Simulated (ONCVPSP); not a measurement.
**An ONCV potential for Cu, from input to tests**

Aim: build the potential from the settings below, then test how well it stands in for the atom: other configurations, scattering, ghost states and the plane-wave cutoff that it needs.

The numbers are computed with ONCVPSP 4.0.1.1 (patched build) (PBE, scalar-relativistic, spin-unpolarised reference atom).

## (1) Starting point

The settings as typed:

| Item | Value |
| --- | --- |
| element | copper (Cu, Z = 29) |
| type | optimised norm-conserving Vanderbilt (ONCV) |
| frozen core | [Ne] |
| valence charge | 19 |
| reference configuration | 3s2 3p6 3d9 (charge +2) |
| partial waves | 3s: rc 0.80 bohr, ncon 5, nbas 10, qcut 10 1/bohr, 2 projectors, debl 2.4 Ha; 3p: rc 0.80 bohr, ncon 4, nbas 7, qcut 9.7 1/bohr, 2 projectors, debl 3.2 Ha; 3d: rc 1.05 bohr, ncon 3, nbas 8, qcut 13 1/bohr, 2 projectors, debl 1 Ha |
| local potential | polynomial inside 0.50 bohr (lpopt 5, dvloc0 2 Ha) |
| core correction | Teter function, fcfact 5.75, rcfact 1.65 |

## (2) Generation

Cu.dat

```
# ATOM AND REFERENCE CONFIGURATION
# atsym  z   nc   nv     iexc    psfile
  Cu 29.00    3    3        4      upf
#
#   n    l    f
    1    0    2.00
    2    0    2.00
    2    1    6.00
    3    0    2.00
    3    1    6.00
    3    2    9.00
#
# PSEUDOPOTENTIAL AND OPTIMIZATION
# lmax
    2
#
#   l,   rc,      ep,       ncon, nbas, qcut
    0    0.80    0.00    5   10   10.00
    1    0.80    0.00    4    7    9.70
    2    1.05    0.00    3    8   13.00
#
# LOCAL POTENTIAL
# lloc, lpopt,  rc(5),   dvloc0
    4    5    0.50    2.00
#
# VANDERBILT-KLEINMAN-BYLANDER PROJECTORs
# l, nproj, debl
    0    2    2.40
    1    2    3.20
    2    2    1.00
#
# MODEL CORE CHARGE
# icmod, fcfact, rcfact
    3    5.75    1.65
#
# LOG DERIVATIVE ANALYSIS
# epsh1, epsh2, depsh
   -7.00    5.00    0.04
#
# OUTPUT GRID
# rlmax, drl
    6.00    0.01
#
# TEST CONFIGURATIONS
# ncnf
    4
# nvcnf
#   n    l    f
    4
    3    0    2.00
    3    1    6.00
    3    2   10.00
    4    0    1.00
#
    3
    3    0    2.00
    3    1    6.00
    3    2   10.00
#
    3
    3    0    2.00
    3    1    6.00
    3    2    8.00
#
    4
    3    0    1.00
    3    1    6.00
    3    2   10.00
    4    0    1.00
#
```

Started as:

```console
oncvpsp.x < Cu.dat > Cu.out
```

What the program wrote to Cu.out (without the consistency checks and plot data):

```text
ONCVPSP  (Optimized Norm-Conservinng Vanderbilt PSeudopotential)
scalar-relativistic version 4.0.1.1, modified

#   n    l    f        energy (Ha)
    1    0    2.00    -3.2621756E+02
    2    0    2.00    -3.9990945E+01
    2    1    6.00    -3.4643423E+01
    3    0    2.00    -5.1554172E+00
    3    1    6.00    -3.5874390E+00
    3    2    9.00    -1.0888125E+00

Reference configufation results
  iterations    24
  all-electron total energy (Ha)   -1.65376575D+03

Begin loop to  construct optimized pseudo wave functions
and semi-local pseudopoentials for all angular momenta

WARNING wellstate: negative energy specified for n= 4 l=  0
WARNING scattering state with energy  0.25000000
WARNING will be used for the first projector

   Wellstate for l =  0  n =  5
     eigenvalue =   0.2500
     asymptotic potential =   0.7500
     half-point radius =  3.0444

Calculating optimized projector #   1

 for l=   0

    Fraction of norm inside rc  0.680305
    Optimizing pswf for qcut=  10.01 a_B^-1,  ecut=  50.06 Ha
    Residual kinetic energy error=  1.00D-02 Ha

    Energy error per electron        Cutoff
         Ha          eV             Ha
         0.01000     0.27211       49.81
         0.00100     0.02721      352.35
         0.00010     0.00272      458.15
         0.00001     0.00027      505.41

Calculating optimized projector #   2

 for l=   0

    Fraction of norm inside rc  0.018281
    Optimizing pswf for qcut=  10.01 a_B^-1,  ecut=  50.06 Ha
    Residual kinetic energy error=  9.02D-04 Ha

    Energy error per electron        Cutoff
         Ha          eV             Ha
         0.01000     0.27211       31.98
         0.00100     0.02721       49.38
         0.00010     0.00272      104.15
         0.00001     0.00027      303.30

WARNING wellstate: negative energy specified for n= 4 l=  1
WARNING scattering state with energy  0.25000000
WARNING will be used for the first projector

   Wellstate for l =  1  n =  5
     eigenvalue =   0.2500
     asymptotic potential =   0.7500
     half-point radius =  4.0010

Calculating optimized projector #   1

 for l=   1

    Fraction of norm inside rc  0.631550
    Optimizing pswf for qcut=   9.69 a_B^-1,  ecut=  46.98 Ha
    Residual kinetic energy error=  7.37D-04 Ha

    Energy error per electron        Cutoff
         Ha          eV             Ha
         0.01000     0.27211       33.63
         0.00100     0.02721       43.75
         0.00010     0.00272      199.83
         0.00001     0.00027      240.75

Calculating optimized projector #   2

 for l=   1

    Fraction of norm inside rc  0.020214
    Optimizing pswf for qcut=   9.69 a_B^-1,  ecut=  46.98 Ha
    Residual kinetic energy error=  5.17D-05 Ha

    Energy error per electron        Cutoff
         Ha          eV             Ha
         0.01000     0.27211       23.78
         0.00100     0.02721       33.59
         0.00010     0.00272       42.71
         0.00001     0.00027      113.31

WARNING wellstate: negative energy specified for n= 4 l=  2
WARNING scattering state with energy  0.25000000
WARNING will be used for the first projector

   Wellstate for l =  2  n =  4
     eigenvalue =   0.2500
     asymptotic potential =   0.7500
     half-point radius =  2.5044

Calculating optimized projector #   1

 for l=   2

    Fraction of norm inside rc  0.687115
    Optimizing pswf for qcut=  13.02 a_B^-1,  ecut=  84.75 Ha
    Residual kinetic energy error=  4.77D-05 Ha

    Energy error per electron        Cutoff
         Ha          eV             Ha
         0.01000     0.27211       62.55
         0.00100     0.02721       73.00
         0.00010     0.00272       81.77
         0.00001     0.00027      238.54

Calculating optimized projector #   2

 for l=   2

    Fraction of norm inside rc  0.072207
    Optimizing pswf for qcut=  13.02 a_B^-1,  ecut=  84.75 Ha
    Residual kinetic energy error=  1.68D-05 Ha

    Energy error per electron        Cutoff
         Ha          eV             Ha
         0.01000     0.27211       54.99
         0.00100     0.02721       67.98
         0.00010     0.00272       78.10
         0.00001     0.00027       89.65

Construct Vanderbilt / Kleinmman-Bylander projectors

B matrix Hermiticity error, ll=   0
   1   2   -6.1406E-04

  Orthonormal projector coefficients  4.3215E+01  9.0039E+00

B matrix Hermiticity error, ll=   1
   1   2   -3.9645E-04

  Orthonormal projector coefficients  2.1594E+01  3.4608E+00

B matrix Hermiticity error, ll=   2
   1   2    1.6092E-04

  Orthonormal projector coefficients -8.0573E+00 -6.6785E+00

Model core correction analysis
  based on d2Exc/dn_idn_j

d2excae - all-electron derivatives

   -4.371149D-02   -4.057708D-02   -3.038287D-02
   -4.057726D-02   -3.901994D-02   -3.002906D-02
   -3.038322D-02   -3.002925D-02   -2.840040D-02

d2excps - pseudofunction derivatives with no core correction

   -4.350361D-02   -4.151597D-02   -3.341232D-02
   -4.151592D-02   -3.988319D-02   -3.277280D-02
   -3.341256D-02   -3.277294D-02   -2.991320D-02

rms 2nd derivative error    2.061551E-03

rmatch, rhocmatch    0.3584   68.4637

Teter function model core charge with specified parameters

d2excps - pseudofunction derivatives with core correction

   -3.789412D-02   -3.607740D-02   -3.036793D-02
   -3.607748D-02   -3.471250D-02   -2.978013D-02
   -3.036808D-02   -2.978020D-02   -2.792581D-02

rms 2nd derivative error    3.218709E-03

Pseudoatom total energy -194.348618

Diagnostic tests using Vanderbilt-Kleinman-Bylander pseudopotentials
  1 or more projectors used as specified by nproj input data

   l    rcore       rmatch      e in        delta e   norm test  slope test

   0   0.8037914   0.8281963  -5.1554172  -0.0001028   1.0002360   1.0002887
   0   0.8037914   0.8281963   0.2500000   0.0000059   1.0007004   1.0007004

   1   0.8037914   0.8281963  -3.5874390  -0.0000739   1.0002203   1.0002934
   1   0.8037914   0.8281963   0.2500000   0.0000343   1.0005596   1.0005596

   2   1.0520890   1.0840327  -1.0888125  -0.0001460   1.0001086   0.9999614
   2   1.0520890   1.0840327   0.2500000  -0.0000310   1.0002988   1.0002988

 Testing for bound ghosts
   n   l    E NL Schr. Eq   E Basis Diag.   E Cutoff

   1   0       -5.155520       -5.154447    692.05

   2   1       -3.587513       -3.583650    343.55

   3   2       -1.088958       -1.080326    311.11

 Testing for highly-localized positive-energy ghosts
       l    <radius>/rc     E Basis Diag.   E Cutoff

       0        0.675406       18.556445    692.05  WARNING - GHOST(+)

Test configuration 0

   n   l     f        eae           eps        diff
   1   0  2.0000 -326.21755518
   2   0  2.0000  -39.99094519
   2   1  6.0000  -34.64342349
   3   0  2.0000   -5.15541721   -5.15552001   -1.03D-04
   3   1  6.0000   -3.58743895   -3.58751289   -7.39D-05
   3   2  9.0000   -1.08881248   -1.08895848   -1.46D-04

    Total energies and differences
      AE_ref= -1.65376575D+03  AE_tst= -1.65376575D+03  dif=  0.00D+00
      PS_ref= -1.94348618D+02  PS_tst= -1.94348618D+02  dif= -1.42D-13
      PSP excitation error=  1.42D-13

Test configuration 1

   n   l     f        eae           eps        diff
   1   0  2.0000 -325.27451999
   2   0  2.0000  -39.04522397
   2   1  6.0000  -33.69828223
   3   0  2.0000   -4.21529237   -4.21532643   -3.41D-05
   3   1  6.0000   -2.65123870   -2.65120889    2.98D-05
   3   2 10.0000   -0.18516466   -0.18525410   -8.94D-05
   4   0  1.0000   -0.16941097   -0.16937435    3.66D-05

    Total energies and differences
      AE_ref= -1.65376575D+03  AE_tst= -1.65484922D+03  dif= -1.08D+00
      PS_ref= -1.94348618D+02  PS_tst= -1.95432200D+02  dif= -1.08D+00
      PSP excitation error=  1.13D-04

Test configuration 2

   n   l     f        eae           eps        diff
   1   0  2.0000 -325.59186900
   2   0  2.0000  -39.35290449
   2   1  6.0000  -34.00678728
   3   0  2.0000   -4.53200588   -4.53163819    3.68D-04
   3   1  6.0000   -2.96913099   -2.96862398    5.07D-04
   3   2 10.0000   -0.50194273   -0.50207931   -1.37D-04

    Total energies and differences
      AE_ref= -1.65376575D+03  AE_tst= -1.65454971D+03  dif= -7.84D-01
      PS_ref= -1.94348618D+02  PS_tst= -1.95132820D+02  dif= -7.84D-01
      PSP excitation error=  2.47D-04

Test configuration 3

   n   l     f        eae           eps        diff
   1   0  2.0000 -326.98917842
   2   0  2.0000  -40.78273461
   2   1  6.0000  -35.43330306
   3   0  2.0000   -5.90521701   -5.90573583   -5.19D-04
   3   1  6.0000   -4.32924979   -4.32990880   -6.59D-04
   3   2  8.0000   -1.79749025   -1.79614338    1.35D-03

    Total energies and differences
      AE_ref= -1.65376575D+03  AE_tst= -1.65233181D+03  dif=  1.43D+00
      PS_ref= -1.94348618D+02  PS_tst= -1.92914973D+02  dif=  1.43D+00
      PSP excitation error=  3.03D-04

Test configuration 4

   n   l     f        eae           eps        diff
   1   0  2.0000 -326.01798412
   2   0  2.0000  -39.67182479
   2   1  6.0000  -34.33460097
   3   0  1.0000   -4.80149043   -4.80375708   -2.27D-03
   3   1  6.0000   -3.23221452   -3.23320171   -9.87D-04
   3   2 10.0000   -0.72857784   -0.72940714   -8.29D-04
   4   0  1.0000   -0.50270276   -0.50239920    3.04D-04

    Total energies and differences
      AE_ref= -1.65376575D+03  AE_tst= -1.65035718D+03  dif=  3.41D+00
      PS_ref= -1.94348618D+02  PS_tst= -1.90938178D+02  dif=  3.41D+00
      PSP excitation error= -1.87D-03
```

Run time: 6.9 s. Hardware: 1 thread of Neoverse-N1, shared host.

The projector energies used in the s channel were -5.155, 0.250 Ha; the program set a typed value aside. The projector energies used in the p channel were -3.587, 0.250 Ha; the program set a typed value aside. The projector energies used in the d channel were -1.089, 0.250 Ha; the program set a typed value aside.

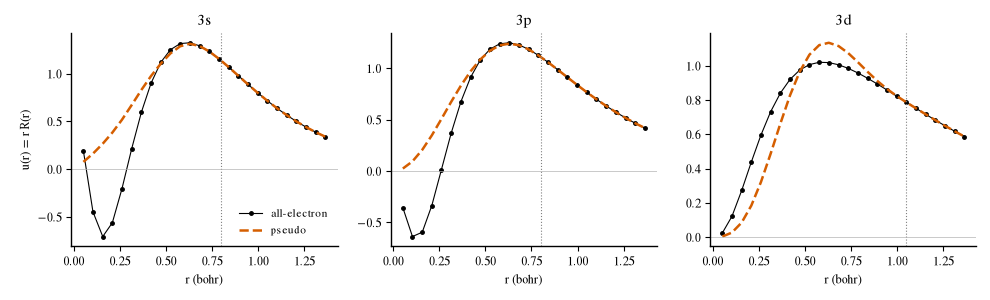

Bound waves of the atom and their pseudo partners (3s, 3p, 3d), with the matching radii dotted. The curves join 26 sampled radii, too few to resolve the innermost nodes.

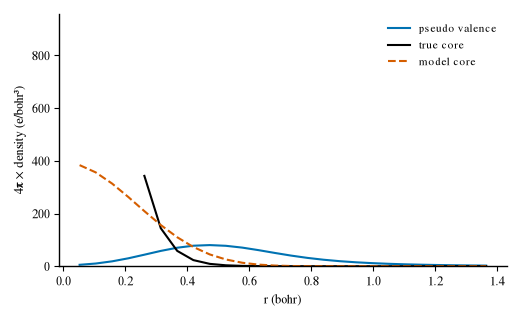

Valence density, true core and model core. The true core is left out near the nucleus, where the program caps it.

## (3) The configuration tests of the same run

The tests as a table, with energies relative to 3s2 3p6 3d9.

| valence configuration | charge | ΔE all-electron (eV) | error AE − PS (meV) |
| --- | --- | --- | --- |
| 3s2 3p6 3d10 4s1 | 0 | -29.483 | +3.1 |
| 3s2 3p6 3d10 | +1 | -21.333 | +6.7 |
| 3s2 3p6 3d8 | +3 | 39.020 | +8.2 |
| 3s1 3p6 3d10 4s1 | +1 | 92.752 | -51 |

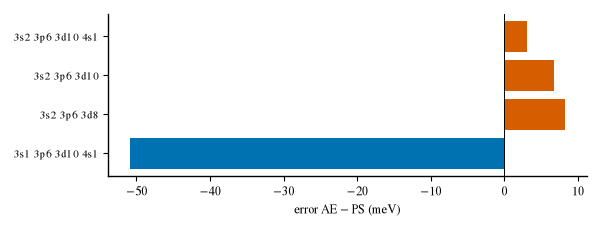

Error of the potential in each test configuration.

## (4) Scattering by logarithmic derivatives

Taken from the files of the generation run. The phase is arctan(r·R′/R) of the radial function R, unwrapped, with energies in Ha. A pole is an energy at which the radial function vanishes at the test radius. The pseudo phase is shifted by a multiple of π to meet the all-electron one at the reference energy. Levels narrower than the energy grid can be missing from the poles. The last column is the largest difference on the grid between −0.5 and +0.5 Ha.

| channel | radius (bohr) | reference (Ha) | poles AE | poles PS | window around the reference with phases within 0.05 rad (Ha) | largest difference near zero (rad) |
| --- | --- | --- | --- | --- | --- | --- |
| s | 0.81 | -5.16 | 1.01 | 1.01 | the whole range | 0.000 |
| p | 0.81 | -3.59 | 2.35 | 2.35 | the whole range | 0.000 |
| d | 1.06 | -1.09 | 0.65 | 0.65 | the whole range | 0.000 |

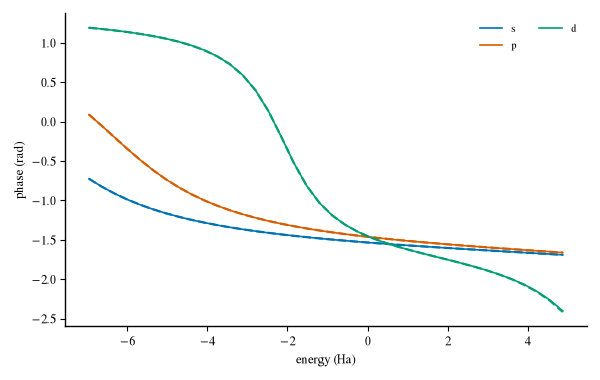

Phases by channel: all-electron solid, pseudo dashed.

## (5) Plane-wave cutoff and ghosts

Read off the output, the cutoffs (Ha) at which the residual kinetic energy of the hardest occupied pseudo-wave falls to 1 and 0.1 mHa per electron: 352 Ha and 458 Ha.

The program's own ghost test: no bound ghost flagged; GHOST(+) flagged for s at 504.9 eV.

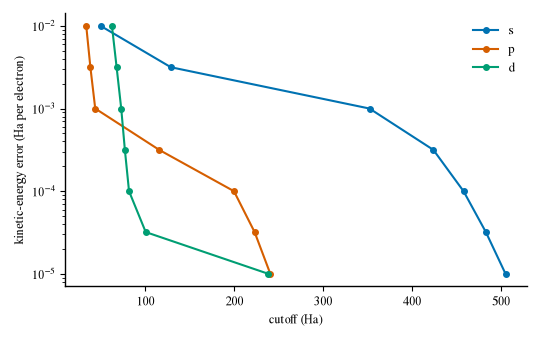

Convergence profile of the first projector's wave in each channel.

## (6) What came out

| quantity | value |
| --- | --- |
| cutoffs for 1 and 0.1 mHa per electron, occupied waves | 352 Ha and 458 Ha |
| bound ghosts | none found |
| GHOST(+) flags | s at 505 eV |
| largest test error (AE − PS) | -51 meV, for 3s1 3p6 3d10 4s1 |
| largest phase difference near zero energy, channels read | 0.000 rad |
| rms error of d²Exc/dn², without and with the model core | 2.06 and 3.22 mHa |
| projector energies reset by the program | s: -5.155, 0.250 Ha; p: -3.587, 0.250 Ha; d: -1.089, 0.250 Ha |

The worst unpolarised test, 3s1 3p6 3d10 4s1, is off by 51 meV on 92.8 eV; by total energies transferability rates as fair. That test lies far up in energy; among those under 40 eV, nearer to bonding, the largest error is 8.2 meV. By its cutoff, 352 Ha for the looser tolerance, it is very hard. At the looser tolerance the 3s wave is the slowest; 3d needs 73 Ha. It is free of bound ghosts as far as tested. Near zero energy the phases of the channels with partial waves agree within 0.001 rad. The program also flags highly localised states, GHOST(+) (s). These are tests on the free atom; a crystal test is still owed.
